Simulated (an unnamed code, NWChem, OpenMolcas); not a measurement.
**A small benchmark: dipole moment**

10 molecules of light elements (H to F); the dipole moment in D, computed less measured. Shapes, held fixed at every level: PBE0-D4/def2-TZVP. No vibrational averaging. Dipoles are compared by magnitude; molecules under 1 D, whose direction can flip, are left out. Programs: unnamed code, NWChem 7.3.0, OpenMolcas 26.06. Measured values: NIST CCCBDB.

Levels: A = HF/STO-3G; B = B3LYP/6-31G* (spherical functions); C = B3LYP-D4/def2-TZVPP; D = wB97M-V/def2-TZVPP.

```csv
molecule,measured,A,B,C,D
HNC (hydrogen isocyanide),3.05,-0.60,-0.07,+0.03,+0.02
CHFO (SMILES O=CF),2.02,-0.57,-0.05,+0.07,+0.09
C2H2O (ethenone),1.42,-0.74,-0.02,+0.03,-0.02
CHF3 (trifluoromethane),1.65,-0.56,-0.26,-0.08,-0.09
C2H3F (SMILES C=CF),1.43,-0.55,-0.23,-0.09,-0.09
C2H4O (acetaldehyde),2.69,-0.90,-0.08,+0.11,+0.11
C2H4O (oxirane),1.89,-0.45,+0.01,-0.02,-0.01
"C2H3F3 (1,1,1-trifluoroethane)",2.32,-0.74,-0.31,-0.03,-0.04
"C2H4F2 (1,1-difluoroethane)",2.27,-0.77,-0.33,-0.07,-0.08
C2H7N (dimethylamine),1.03,+0.16,-0.05,-0.10,-0.07
```

(1) Sum up the errors.

Answers

(1) 
```json
{"level": "HF/STO-3G", "kind": "Hartree–Fock", "mean error": "-0.572", "mean absolute error": "0.604", "worst case": "C2H4O (acetaldehyde)"}
{"level": "B3LYP/6-31G* (spherical functions)", "kind": "global hybrid", "mean error": "-0.139", "mean absolute error": "0.141", "worst case": "C2H4F2"}
{"level": "B3LYP-D4/def2-TZVPP", "kind": "global hybrid", "mean error": "-0.015", "mean absolute error": "0.063", "worst case": "C2H4O (acetaldehyde)"}
{"level": "wB97M-V/def2-TZVPP", "kind": "range-separated hybrid", "mean error": "-0.018", "mean absolute error": "0.062", "worst case": "C2H4O (acetaldehyde)"}
```

On this set wB97M-V/def2-TZVPP has the smallest mean absolute error and HF/STO-3G the largest. HF/STO-3G is too low in 9 of 10; B3LYP/6-31G* (spherical functions) is too low in 9 of 10; wB97M-V/def2-TZVPP is too low in 7 of 10. The levels differ in basis as well as in method. The smallest two are near a tie. The set is small.

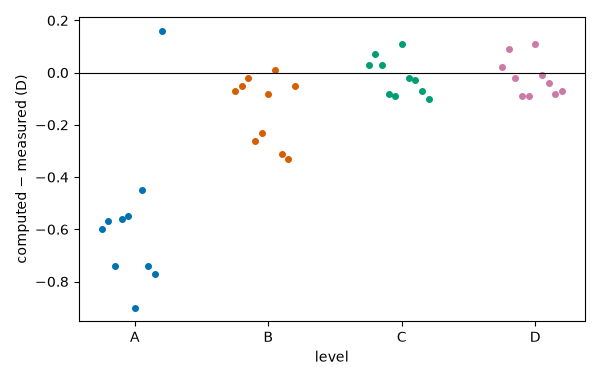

Errors of each level, one point a molecule.

Wall-clock times: B3LYP-D4/def2-TZVPP single point in the unnamed code (10 runs, 3 to 10 atoms), 0.4 to 2.9 s each on 2 to 4 threads; wB97M-V/def2-TZVPP single point in the unnamed code (10 runs, 3 to 10 atoms), 0.81 to 9 s each on 2 to 4 threads; PBE0-D4/def2-TZVP vibrational analysis in the unnamed code (10 runs, 3 to 10 atoms), 2.4 to 87 s each on 2 to 4 threads. They ran on various AMD EPYC, Arm Neoverse and Intel Xeon processors (where recorded). The times give a sense of scale, and aren't a controlled comparison. Some hosts were shared with other jobs. The unnamed code was a development build.
